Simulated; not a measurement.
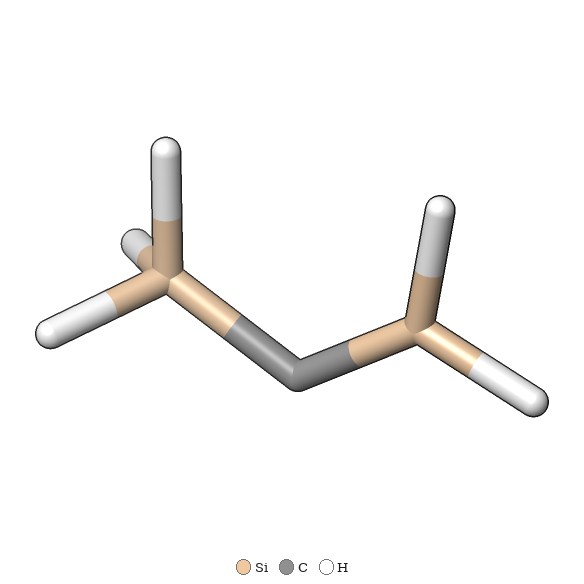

State: charge −1, singlet. Computed geometry: PBE0-D4/def2-TZVPD optimisation. No frequency run is at hand to confirm it as a minimum. Level of theory: RKS B3LYP-D4/def2-TZVPPD.

Q: Estimate the dispersion correction.

A: −34.3 kJ/mol.

The B3LYP-D4/def2-TZVPPD run behind this (8 atoms in its input) took 4.4 s of wall time on 2 threads of Arm Neoverse V1. The host was shared, so the time is rough. The program was a development build.
